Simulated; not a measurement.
# Scatterers in a linear Ag-W chain

Which defect blocks the current most, and in which spin?

Calculated with an electronic-structure code; DFT PBE, plane waves, PAW; relaxation of a chain's period, in the first sound run; inputs show where later runs differ.

## 1. The starting structure

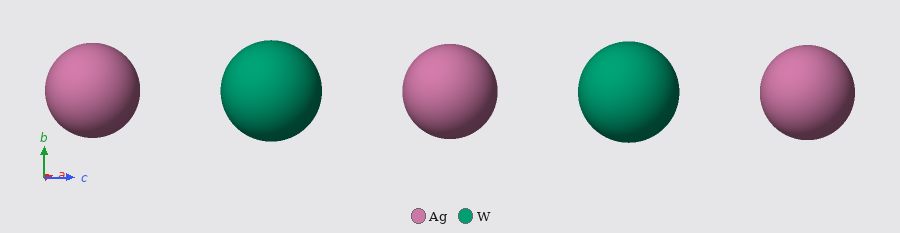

The cell as given, from the side, with the c axis across the page (silver pink, tungsten teal). 1×1×2 cells are drawn. Some periodic images of atoms are drawn too.

The cell holds 2 atoms: 1 Ag and 1 W. Its edges and angles: a = 7.500 Å, b = 7.500 Å, c = 5.956 Å, α = 90.0°, β = 90.0°, γ = 90.0°. Vacuum lies along a and b. The structure's axis is c.

## 2. Relaxing the period

Band widths follow the bond lengths, so the chain is relaxed first. The atoms and the third cell vector are free; the box across stays fixed as vacuum. Moments are seeded so that a magnetic state can form if it lies lower. A Fermi-Dirac smearing is set since the result may be a metal. The pressure printed is a third of the stress's trace over the whole box, vacuum included; only the stress along the axis is relaxed.

input.yaml reads:

```yaml
crystal:
  lattice:
    - [7.5, 0.0, 0.0]
    - [0.0, 7.5, 0.0]
    - [0.0, 0.0, 5.9558]
  atoms:
    - { symbol: Ag, position: [0.5, 0.5, 0.0], spin: 0.5 }
    - { symbol: W, position: [0.5, 0.5, 0.5], spin: 2.0 }
magnetization:
  spin_polarized: true
kpoints:
  mp_grid: { grid: [1, 1, 14] }
scf:
  occupations: { method: fermi_dirac, width: 0.05 }
hamiltonian:
  xc: pbe
relax:
  cell: { fix: [a, b, alpha, beta, gamma] }
  max_steps: 60
```

Launch:

```sh
$ dft run input.yaml --threads 4 --pin off --max-ram 8192MiB --backend cpu --events-out ev --progress --plain --runs-dir out
```

Numbers of over 12 decimals in the logs are rounded to 6 here.

The log of the run:

```text
Engine: dft, x86_64-unknown-linux-gnu
Pseudopotentials: kind: paw
Pseudopotential: Ag, paw, valence charge 19, recommended cutoff 420 eV (normal), Ag.paw
Pseudopotential: W, paw, valence charge 14, recommended cutoff 420 eV (normal), W.paw
Functional definition: PBE
  parameter kappa = 0.804
  parameter beta = 0.066725
  exchange = pbe_x(kappa = kappa, mu = beta*pi^2/3)
  correlation = pbe_c(beta = beta)
Crystal: 2 atoms, lattice volume = 335.014 Å³
Basis set: ecut = 420 eV, 6523 PW (Γ), exchange–correlation on 108×108×80 points (8 copies of the dense FFT grid, shifted against one another)
Bands: 22, of which v1, the nominal top of the filled ones, is band 17 counted from 1 (16 counted from 0)
Symmetry: 16 space group operations
Space group: P4/mmm (ITA 123), of the structure as read, at distance tolerance 6.9e-5 Å
Magnetic group: BNS 123.339 (UNI 999), of the structure as read, at distance tolerance 6.9e-5 Å
k-points: 8 of 14
Non-local potential: Ag, projectors of the file, l = 0: 3, l = 1: 2, l = 2: 2, l = 3: 1
Non-local potential: W, projectors of the file, l = 0: 3, l = 1: 2, l = 2: 2, l = 3: 1
PAW form: soft (Blöchl's): semilocal exchange-correlation on the pseudo side does not see the compensation charge
PAW one-centre angular grid: Ag, 590 points (default); XC on 64 Gauss nodes
PAW one-centre angular grid: W, 590 points (default); XC on 64 Gauss nodes
Initial density: superposition of atomic densities (neutral atoms: chi_scale 0, normalization atom)
Starting moments: Σ|m| = 2.5 μB on 2 of 2 sites
Initial wavefunctions: pseudopotential atomic-orbital guess
Functional: x = pbe(κ = 0.804, μ = 0.219515), c = pbe(β = 0.066725)
iter 1 solved again at ethr=1.18e-3 eV; its pass at ethr=3.10e-3 eV (dr2=3.89e-1 eV) is discarded
SCF iter   1: F=—  HF=-17965.060048 eV  |F-HF|=—  |Δ(HF+E_count)|=         —  Δρ=1.01e-2 (↑9.19e-3 ↓1.01e-2)  dr2=3.99e-1  dr2_m=1.92e-1  M=3.059 μB ∫|m|=3.070 μB  β_m=0.30  ethr=1.18e-3  ⟨swp⟩=1.0  Hψ=1977  notcnv=0
Mixer restart at iter 1: flushing history
preconditioner: auto → LDOS  [metal: Δε(μ)=0.029 eV  Ē_g=3.577 eV  σ=0.050 eV  W_gap=0.14  n_scr=30 (ndim 8)  ℏωp=8.4 eV  f_vac=0.665  D(μ)=17.52/eV (n_scr^D=160)]
spin=Collinear: LDOS preconditioning applied to the charge; magnetization (m = ρ↑ − ρ↓) channel mixes plain (no charge-response kernel on spin).
SCF iter   2: F=—  HF=-17965.173891 eV  |F-HF|=—  |Δ(HF+E_count)|=   1.14e-1  Δρ=8.74e-3 (↑7.77e-3 ↓8.74e-3)  dr2=1.37e-1  dr2_m=1.83e-1  M=3.407 μB ∫|m|=3.411 μB  β_m=0.64  ethr=1.18e-3  ⟨swp⟩=2.4  Hψ=527  notcnv=0
SCF iter   3: F=—  HF=-17966.694436 eV  |F-HF|=—  |Δ(HF+E_count)|=         —  Δρ=1.20e-2 (↑1.20e-2 ↓8.25e-3)  dr2=1.75e-1  dr2_m=3.02e-1  M=4.693 μB ∫|m|=4.694 μB  β_m=0.64  ethr=4.15e-4  ⟨swp⟩=2.6  Hψ=682  notcnv=0
Mixer restart at iter 3: flushing history
SCF iter   4: F=—  HF=-17966.757885 eV  |F-HF|=—  |Δ(HF+E_count)|=   6.34e-2  Δρ=3.79e-3 (↑3.79e-3 ↓2.81e-3)  dr2=1.60e-2  dr2_m=3.13e-2  M=4.723 μB ∫|m|=4.726 μB  β_m=0.78  ethr=4.15e-4  ⟨swp⟩=2.5  Hψ=677  notcnv=0
SCF iter   5: F=—  HF=-17966.806492 eV  |F-HF|=—  |Δ(HF+E_count)|=   4.86e-2  Δρ=1.04e-3 (↑1.04e-3 ↓7.96e-4)  dr2=4.36e-3  dr2_m=1.39e-3  M=4.813 μB ∫|m|=4.816 μB  β_m=0.77  ethr=4.86e-5  ⟨swp⟩=2.4  Hψ=718  notcnv=0  defer=4
SCF iter   6: F=—  HF=-17966.811318 eV  |F-HF|=—  |Δ(HF+E_count)|=   4.83e-3  Δρ=3.32e-4 (↑3.32e-4 ↓3.04e-4)  dr2=3.58e-4  dr2_m=1.96e-4  M=4.827 μB ∫|m|=4.831 μB  β_m=0.85  ethr=1.32e-5  ⟨swp⟩=2.0  Hψ=691  notcnv=0  defer=17
SCF iter   7: F=—  HF=-17966.812528 eV  |F-HF|=—  |Δ(HF+E_count)|=   1.21e-3  Δρ=1.21e-4 (↑1.21e-4 ↓8.91e-5)  dr2=1.26e-4  dr2_m=1.33e-5  M=4.839 μB ∫|m|=4.843 μB  β_m=0.89  ethr=1.09e-6  ⟨swp⟩=2.2  Hψ=609  notcnv=0  defer=17
SCF iter   8: F=—  HF=-17966.812559 eV  |F-HF|=—  |Δ(HF+E_count)|=   3.08e-5  Δρ=4.84e-5 (↑4.84e-5 ↓2.29e-5)  dr2=1.15e-5  dr2_m=2.41e-6  M=4.841 μB ∫|m|=4.845 μB  β_m=0.92  ethr=3.81e-7  ⟨swp⟩=2.0  Hψ=508  notcnv=0  defer=17
SCF iter   9: F=—  HF=-17966.812554 eV  |F-HF|=—  |Δ(HF+E_count)|=   5.07e-6  Δρ=1.14e-5 (↑1.14e-5 ↓5.72e-6)  dr2=7.98e-7  dr2_m=5.64e-8  M=4.840 μB ∫|m|=4.845 μB  β_m=0.95  ethr=3.49e-8  ⟨swp⟩=2.0  Hψ=529  notcnv=0  defer=17
SCF iter  10: F=—  HF=-17966.812554 eV  |F-HF|=—  |Δ(HF+E_count)|=   6.46e-7  Δρ=2.08e-6 (↑2.08e-6 ↓1.44e-6)  dr2=2.32e-8  dr2_m=2.10e-9  M=4.840 μB ∫|m|=4.845 μB  β_m=0.97  ethr=2.42e-9  ⟨swp⟩=2.0  Hψ=494  notcnv=0  defer=17
SCF iter  11: F=-17966.812554 eV  HF=-17966.812554 eV  |F-HF|=8.69e-10  |Δ(HF+E_count)|=   2.94e-8  Δρ=4.31e-7 (↑4.31e-7 ↓3.48e-7)  dr2=1.20e-9  dr2_m=2.14e-10  M=4.840 μB ∫|m|=4.845 μB  ethr=7.02e-11  ⟨swp⟩=2.1  Hψ=1236  notcnv=0
SCF 1 converged in 11 iterations: F = -17966.812554 eV  dr2 = 1.20e-9
  greatest PAW one-centre occupation: 1.000 electrons in one spin orbital (limit 2), on the Ag atom at site 0 (counted from 0), in its partial waves of l = 0
relax step   1: F+E_penalty+E_count = -17966.81255434 eV  Δ(F+E_penalty+E_count) = +0.000e0 eV  max|allowed force component| = 1.199e-28 eV/Å  Δτ_max = 0.0000 Å  P = -0.865 GPa  Ω = 335.014 Å³  fix = [a, b, alpha, beta, gamma]  reactions: a -0.154, b -0.154 GPa  (11 SCF iters, dr2 threshold 1.00e-7 eV, accepted)
Crystal: 2 atoms, lattice volume = 320.645 Å³
Basis set: ecut = 420 eV, 6259 PW (Γ), exchange–correlation on 108×108×80 points (8 copies of the dense FFT grid, shifted against one another)
Initial density: handed on by an earlier stage of this run
Starting moments: Σ|m| = 2.5 μB on 2 of 2 sites; this step starts from the density that it was given
Initial wavefunctions: those handed on with the density
iter 1 solved again at ethr=5.73e-5 eV; its pass at ethr=3.10e-3 eV (dr2=1.89e-2 eV) is discarded
SCF iter   1: F=—  HF=-17967.000581 eV  |F-HF|=—  |Δ(HF+E_count)|=         —  Δρ=1.82e-3 (↑1.82e-3 ↓1.28e-3)  dr2=2.08e-2  dr2_m=2.59e-3  M=4.773 μB ∫|m|=4.775 μB  β_m=0.30  ethr=5.73e-5  ⟨swp⟩=2.3  Hψ=2068  notcnv=0
preconditioner: auto → LDOS  [metal: Δε(μ)=0.071 eV  Ē_g=4.740 eV  σ=0.050 eV  W_gap=0.34  n_scr=30 (ndim 8)  ℏωp=8.6 eV  f_vac=0.678  D(μ)=4.09/eV (n_scr^D=18)]
spin=Collinear: LDOS preconditioning applied to the charge; magnetization (m = ρ↑ − ρ↓) channel mixes plain (no charge-response kernel on spin).
SCF iter   2: F=—  HF=-17966.998057 eV  |F-HF|=—  |Δ(HF+E_count)|=   2.52e-3  Δρ=1.16e-3 (↑1.16e-3 ↓7.53e-4)  dr2=7.10e-3  dr2_m=1.30e-3  M=4.780 μB ∫|m|=4.782 μB  β_m=0.49  ethr=5.73e-5  ⟨swp⟩=1.9  Hψ=465  notcnv=0
[...]
SCF iter   3: F=—  HF=-17967.121871 eV  |F-HF|=—  |Δ(HF+E_count)|=   1.08e-4  Δρ=6.78e-4 (↑6.78e-4 ↓4.40e-4)  dr2=9.40e-4  dr2_m=5.45e-4  M=4.700 μB ∫|m|=4.701 μB  β_m=0.62  ethr=1.47e-5  ⟨swp⟩=2.5  Hψ=465  notcnv=0
SCF iter   4: F=—  HF=-17967.122339 eV  |F-HF|=—  |Δ(HF+E_count)|=   4.69e-4  Δρ=9.44e-5 (↑8.54e-5 ↓9.44e-5)  dr2=9.73e-5  dr2_m=5.84e-6  M=4.707 μB ∫|m|=4.709 μB  β_m=0.79  ethr=2.85e-6  ⟨swp⟩=2.0  Hψ=499  notcnv=0
SCF iter   5: F=—  HF=-17967.122379 eV  |F-HF|=—  |Δ(HF+E_count)|=   3.98e-5  Δρ=2.22e-5 (↑2.22e-5 ↓1.82e-5)  dr2=1.36e-6  dr2_m=4.13e-7  M=4.710 μB ∫|m|=4.712 μB  β_m=0.89  ethr=2.95e-7  ⟨swp⟩=2.2  Hψ=493  notcnv=0
SCF iter   6: F=—  HF=-17967.122383 eV  |F-HF|=—  |Δ(HF+E_count)|=   4.25e-6  Δρ=6.13e-6 (↑6.13e-6 ↓5.60e-6)  dr2=3.00e-8  dr2_m=7.40e-8  M=4.711 μB ∫|m|=4.714 μB  β_m=0.95  ethr=4.12e-9  ⟨swp⟩=2.0  Hψ=515  notcnv=0
SCF iter   7: F=-17967.122384 eV  HF=-17967.122384 eV  |F-HF|=3.08e-8  |Δ(HF+E_count)|=   2.60e-7  Δρ=3.50e-6 (↑3.50e-6 ↓1.97e-6)  dr2=5.34e-8  dr2_m=1.60e-8  M=4.712 μB ∫|m|=4.714 μB  ethr=9.09e-11  ⟨swp⟩=2.1  Hψ=1281  notcnv=0
SCF 3 converged in 7 iterations: F = -17967.122384 eV  dr2 = 5.34e-8
relax step   3: F+E_penalty+E_count = -17967.12238358 eV  Δ(F+E_penalty+E_count) = -1.242e-1 eV  max|allowed force component| = 6.942e-29 eV/Å  Δτ_max = 0.0000 Å  P = -0.271 GPa  Ω = 304.313 Å³  energy of the carried Pulay correction = +1.313e-3 eV  fix = [a, b, alpha, beta, gamma]  reactions: a -0.157, b -0.157 GPa  (7 SCF iters, dr2 threshold 2.00e-7 eV, accepted)
[...]
relax step   4: F+E_penalty+E_count = -17967.12718849 eV  Δ(F+E_penalty+E_count) = -4.805e-3 eV  max|allowed force component| = 3.155e-29 eV/Å  Δτ_max = 0.0000 Å  P = -0.001 GPa  Ω = 297.906 Å³  energy of the carried Pulay correction = +1.614e-3 eV  fix = [a, b, alpha, beta, gamma]  reactions: a -0.157, b -0.157 GPa  (7 SCF iters, dr2 threshold 2.00e-7 eV, accepted)
[...]
relax step   5: F+E_penalty+E_count = -17967.12920040 eV  Δ(F+E_penalty+E_count) = -2.012e-3 eV  max|allowed force component| = 2.524e-29 eV/Å  Δτ_max = 0.0000 Å  P = -0.113 GPa  Ω = 300.362 Å³  energy of the carried Pulay correction = +1.497e-3 eV  fix = [a, b, alpha, beta, gamma]  reactions: a -0.157, b -0.157 GPa  (6 SCF iters, dr2 threshold 2.00e-7 eV, accepted)
Basis set: ecut = 420 eV, 5913 PW (Γ), exchange–correlation on 108×108×72 points (8 copies of the dense FFT grid, shifted against one another)
Initial wavefunctions: pseudopotential atomic-orbital guess (no wavefunctions were taken with the density)
iter 1 solved again at ethr=2.81e-7 eV; its pass at ethr=3.10e-3 eV (dr2=9.28e-5 eV) is discarded
SCF iter   1: F=—  HF=-17967.128012 eV  |F-HF|=—  |Δ(HF+E_count)|=         —  Δρ=5.55e-5 (↑5.29e-5 ↓5.55e-5)  dr2=4.93e-6  dr2_m=1.64e-7  M=4.686 μB ∫|m|=4.689 μB  β_m=0.65  ethr=2.81e-7  ⟨swp⟩=3.4  Hψ=2570  notcnv=0
preconditioner: auto → Resta (q_TF=auto, 1.888 Å⁻¹)  ε∞=4.0  [insulator: Δε(μ)=0.146 eV  Ē_g=5.097 eV  σ=0.050 eV  W_gap=0.52  n_scr=38 (ndim 8)  ℏωp=8.8 eV  f_vac=0.680  D(μ)=2.72/eV (n_scr^D=10)  ε∞_Penn≈4.0  vacuum switching on, ρ_ref=1.9e-3 e/Å³]
spin=Collinear: Resta preconditioning applied to the charge; magnetization (m = ρ↑ − ρ↓) channel mixes plain (no charge-response kernel on spin).
SCF iter   2: F=—  HF=-17967.127853 eV  |F-HF|=—  |Δ(HF+E_count)|=   1.59e-4  Δρ=2.10e-5 (↑2.00e-5 ↓2.10e-5)  dr2=1.50e-6  dr2_m=2.45e-8  M=4.686 μB ∫|m|=4.689 μB  β_m=0.54  ethr=1.49e-8  ⟨swp⟩=2.0  Hψ=608  notcnv=0
SCF iter   3: F=—  HF=-17967.127853 eV  |F-HF|=—  |Δ(HF+E_count)|=   6.41e-7  Δρ=9.85e-6 (↑9.47e-6 ↓9.85e-6)  dr2=2.00e-7  dr2_m=5.61e-9  M=4.686 μB ∫|m|=4.689 μB  β_m=0.56  ethr=4.54e-9  ⟨swp⟩=2.0  Hψ=463  notcnv=0
SCF iter   4: F=—  HF=-17967.127853 eV  |F-HF|=—  |Δ(HF+E_count)|=   2.76e-7  Δρ=1.58e-6 (↑1.58e-6 ↓1.45e-6)  dr2=1.04e-8  dr2_m=8.96e-10  M=4.686 μB ∫|m|=4.689 μB  β_m=0.76  ethr=6.06e-10  ⟨swp⟩=2.0  Hψ=575  notcnv=0
SCF iter   5: F=—  HF=-17967.127853 eV  |F-HF|=—  |Δ(HF+E_count)|=   1.26e-8  Δρ=3.23e-7 (↑3.23e-7 ↓2.28e-7)  dr2=2.07e-10  dr2_m=1.64e-10  M=4.686 μB ∫|m|=4.688 μB  β_m=0.88  ethr=3.16e-11  ⟨swp⟩=2.0  Hψ=493  notcnv=0
SCF iter   6: F=—  HF=-17967.127853 eV  |F-HF|=—  |Δ(HF+E_count)|=   1.50e-8  Δρ=8.53e-8 (↑7.30e-8 ↓8.53e-8)  dr2=1.56e-11  dr2_m=1.46e-11  M=4.686 μB ∫|m|=4.688 μB  β_m=0.94  ethr=1.00e-12  ⟨swp⟩=2.0  Hψ=513  notcnv=0
SCF iter   7: F=-17967.127853 eV  HF=-17967.127853 eV  |F-HF|=0.00e0  |Δ(HF+E_count)|=  5.09e-11  Δρ=2.53e-8 (↑2.53e-8 ↓2.02e-8)  dr2=2.48e-12  dr2_m=9.15e-13  M=4.686 μB ∫|m|=4.688 μB  ethr=1.00e-12  ⟨swp⟩=4.8  Hψ=1567  notcnv=0
SCF 6 converged in 7 iterations: F = -17967.127853 eV  dr2 = 2.48e-12
relax step   6: F+E_penalty+E_count = -17967.12785345 eV  Δ(F+E_penalty+E_count) = +1.347e-3 eV  max|allowed force component| = 1.704e-28 eV/Å  Δτ_max = 0.0000 Å  P = -0.115 GPa  Ω = 300.362 Å³  fix = [a, b, alpha, beta, gamma]  reactions: a -0.158, b -0.158 GPa  stress off target by 2.86e-2 GPa on what of the cell is left free  SCF on the basis re-selected at this cell (its energy is not comparable with the rows above)  (7 SCF iters)
basis re-selected at this cell: Δ(F+E_penalty+E_count) = +1.347e-3 eV, ΔP = -0.001 GPa vs the last step (what re-selecting the basis moved, of the pressure what is left beyond the Pulay correction that the steps carried, after the strain that the cell walked since its last selection, with what the two solves' SCF thresholds leave and, on support functions, any second-order correction that the steps lacked; it is no measure of the basis error at this ecutwfc). The dense FFT grid was sized anew with the basis: this SCF ran on 54×54×36 points, the steps before it on 54×54×40, so part of this shift can come from that change (see relax.cell in the input reference). [rest of the remark cut]
SCF converged after 7 iterations
Magnetization: 4.6861 μB (18.8430 up, 14.1570 down)
Absolute magnetization: 4.6910 μB (∫|ρ↑−ρ↓|, with the PAW one-centre terms)
Spin contamination: 0.0202 ħ² per cell (⟨S²⟩ above its minimum at these occupations)
Per-site moments (μB) at R_I (Å): [(0.056442, 1.101326), (2.846498, 1.101326)]
Free energy (F): -17967.127853 eV
Harris-Foulkes:  -17967.127853 eV  (|F-HF|=0.00e0)
Internal energy: -17967.106271 eV  (E = F + TS)
E sigma→0 (E₀):  -17967.117062 eV
Entropy (-TS):   -0.021583 eV (-10.791 meV/atom)
Fermi energy:    -1.876693 eV
--- Per-component energies (eV) ---
  E_band       = -990.526474
  E_kinetic    = 972.282341
  E_local      = -8778.891532  (includes V_loc(G=0)·N_el)
  E_nonlocal   = 87.113656
  E_hartree    = 3866.518026
  E_xc         = -444.951435
  E_vxc        = -464.415727  (∫ρ·V_xc dr)
  E_paw        = -12466.615343  (= ΣΔE_a)
  E_vpaw       = -539.651639  (= ΣTr[D̂ρ^β])
  E_aug_tail   = 0.000251  (compensation charges beyond the density's cutoff)
  E_ewald      = -1202.562235
  E_smearing   = -0.021583  (= −TS)
  E_closure    = -0.000000  (closes the sum)
  Σ components = -17967.127853   (vs F -17967.127853, Δ=0.00e0)
--- Forces (eV/Å), atoms counted from 1 ---
  atom   1  Ag     0.00000000     0.00000000     0.00000000
  atom   2  W      0.00000000    -0.00000000     0.00000000
  max |Σ_I F_I| component: 4.67e-28 eV/Å
--- Stress (GPa, compression-positive) ---
       -0.157721       0.000000       0.000000
        0.000000      -0.157721       0.000000
        0.000000       0.000000      -0.028575
  P = ⅓ Tr σ = -0.1147 GPa (-1.147 kbar)
--- Relaxed structure (5 steps of the walk, 5 accepted, 1 SCFs on fresh bases) ---
  F+E_penalty+E_count = -17967.12785345 eV   max|allowed force component| = 1.704e-28 eV/Å   (the final SCF, on the basis selected at the relaxed cell)
  cell:  # Å, volume = 300.3615 Å³
    - [7.5, 0.0, 0.0]
    - [0.0, 7.5, 0.0]
    - [0.0, 0.0, 5.339761]
  atoms:
    - { symbol: Ag, position: [0.5, 0.5, 0.0] }
    - { symbol: W, position: [0.5, 0.5, 0.5] }
```

The job ended after 8.5 s (4 threads of Intel Xeon Platinum 8375C at 2.90GHz (Ice Lake), shared host; peak memory 0.71 GiB).

Step by step:

```
step  energy less that of the first step (eV)  largest force component (eV/Å)  pressure (GPa)  volume (Å³)
   1                                   0.0000                          0.0000           -0.87       335.01
   2                                  -0.1856                          0.0000           -0.69       320.65
   3                                  -0.3098                          0.0000           -0.27       304.31
   4                                  -0.3146                          0.0000            0.00       297.91
   5                                  -0.3166                          0.0000           -0.11       300.36
  6*                                  -0.3153                          0.0000           -0.11       300.36
```

Relaxation steps marked * repeat the geometry before them on a plane-wave basis chosen anew for their cell, so energy and pressure can jump there.

The run keeps the 16 symmetry operations that it works with, so distortions that break them were not tested.

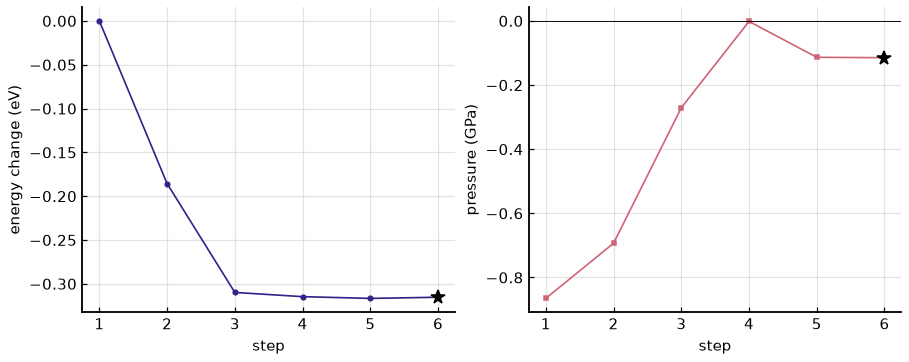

Energy and pressure along the relaxation. Stars mark steps on a basis chosen anew.

```
cell as run  before  after   change
      c (Å)   5.956  5.340  -10.3 %
```

The relaxed structure:

```xyz
2
Lattice="7.5000 0.0000 0.0000 0.0000 7.5000 0.0000 0.0000 0.0000 5.3398" Properties=species:S:1:pos:R:3
Ag    3.7500    3.7500    0.0000
W     3.7500    3.7500    2.6699
```

This step gave:

```
energy at zero smearing    : -17967.1171 eV
total moment               : 4.686 μB
absolute moment            : 4.691 μB
cell length along the wire : 5.340 Å
```

Site moment by atom:

```
atom  site moment (μB)
 Ag1              0.06
  W2              2.85
```

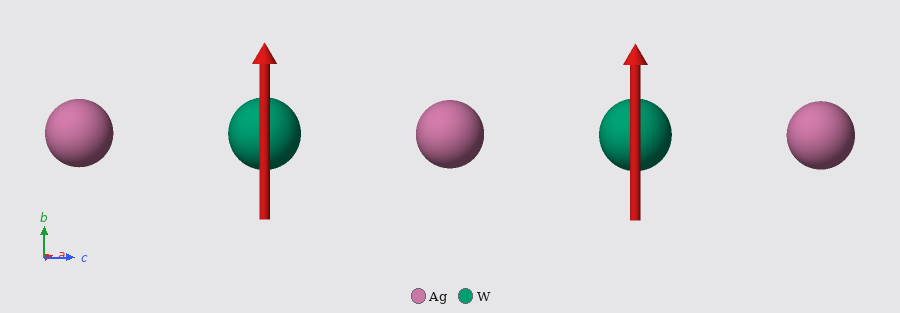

Site moment as arrows, the longest 2.85 μB. Up and down stand for the sign. Arrows give size and sign along the axis of quantisation, drawn up and down the page. 1×1×2 cells are drawn. Some periodic images of atoms are drawn too.

The cell's length comes to 5.340 Å with an absolute moment of 4.69 μB a cell.

(Part 1 of 3 ends here.)

[Logs are printed without paths, hosts, clocks, repeated set-up lines and the standing remarks that a program may print on its own settings, such as how far it seeks lower states.]

[Hosts, paths, dates, database ids (printed as entryN), source tags and the programs' standing remarks are cut or masked in the printed files.]
